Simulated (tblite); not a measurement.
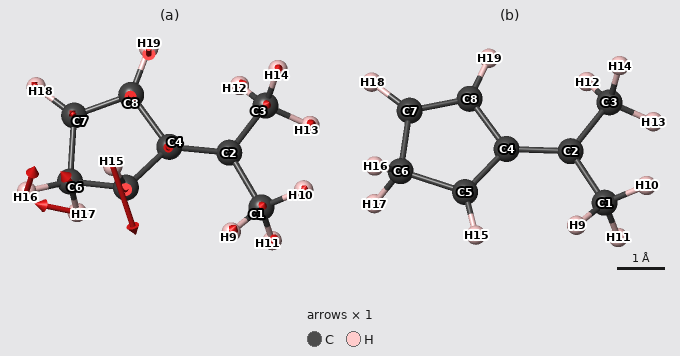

The structure of C$_{8}$H$_{11}$ (multiplicity 2) before (left) and after (right) a relaxation, at one scale. The red arrows give the displacements, at their true length.

The picture is a ball-and-stick view, seen at a tilt.

Method: GFN2-xTB geometry optimisation, gas phase (tblite). 

### Describe what moved and what it gained.

The largest move after the best rigid fit is that of H15, 1.83 Å. By element the largest moves are H 1.83 Å, C 0.44 Å. Near-neighbour distances that change, for instance: C4–C5 1.475 → 1.389 Å, C2–C4 1.324 → 1.388 Å, C5–H15 1.116 → 1.073 Å, C1–H10 1.129 → 1.090 Å. Among the angles between lasting bonds that change: C4–C5–H15 109.8° → 127.0°, C6–C5–H15 106.0° → 122.6°, C4–C5–C6 99.9° → 110.4°. After 70 geometry steps the energy has fallen by 163.3 kJ/mol.

The GFN2-xTB geometry optimisation behind this (19 atoms in its input) took 0.35 s on one thread of Arm Neoverse V2, with a peak memory of 0.18 GiB. The host was shared, so the time is rough.
